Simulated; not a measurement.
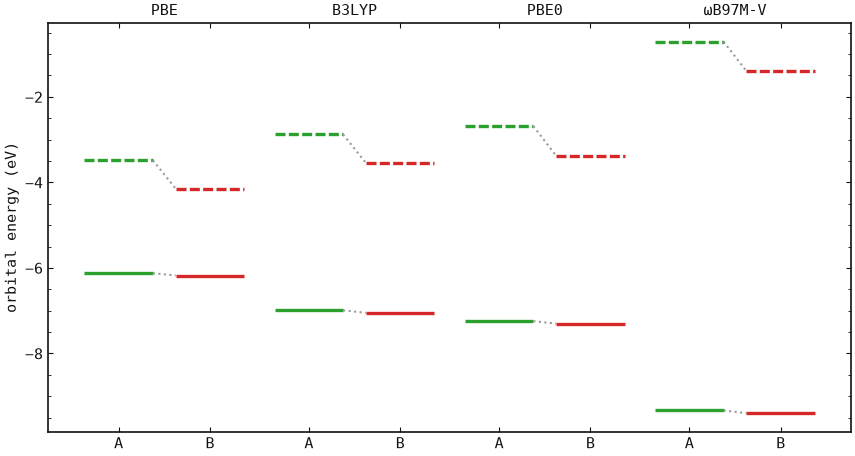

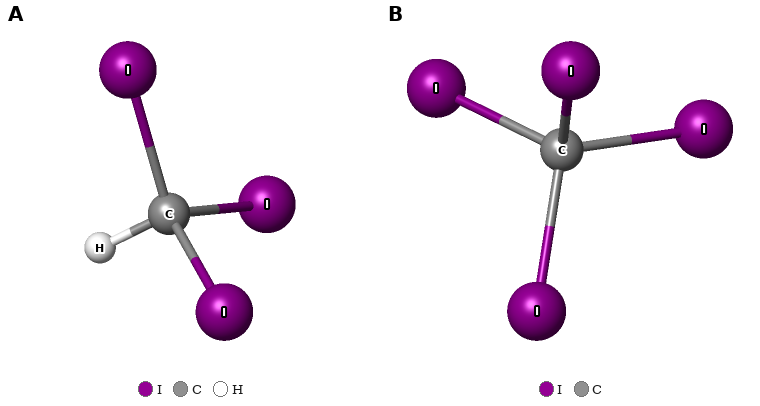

One change: A, CHI₃ (SMILES IC(I)I), becomes B, CI₄ (SMILES IC(I)(I)I). H on C is replaced by I. HOMO (solid) and LUMO (dashed) computed in def2-TZVPP at PBE0-D4/def2-TZVP geometries, both minima by their frequencies, gas phase.

Question: What does the change do to HOMO and LUMO?

Answer: PBE: the HOMO falls by 0.05 eV, the LUMO falls by 0.66 eV, and the separation goes from 2.64 to 2.03 eV. B3LYP: the HOMO falls by 0.06 eV, the LUMO falls by 0.67 eV, and the separation goes from 4.11 to 3.50 eV. PBE0: the HOMO falls by 0.06 eV, the LUMO falls by 0.70 eV, and the separation goes from 4.56 to 3.92 eV. ωB97M-V: the HOMO falls by 0.06 eV, the LUMO falls by 0.69 eV, and the separation goes from 8.62 to 8.00 eV.

Question: Do the functionals agree on the effect?

Answer: They agree on the direction for both levels; the HOMO shift lies between −0.06 and −0.05 eV and the LUMO shift between −0.70 and −0.66 eV, while the separations themselves differ by up to 6.0 eV between functionals.

Note: core potentials past krypton; spin-orbit coupling is left out, and with I it can shift these values.
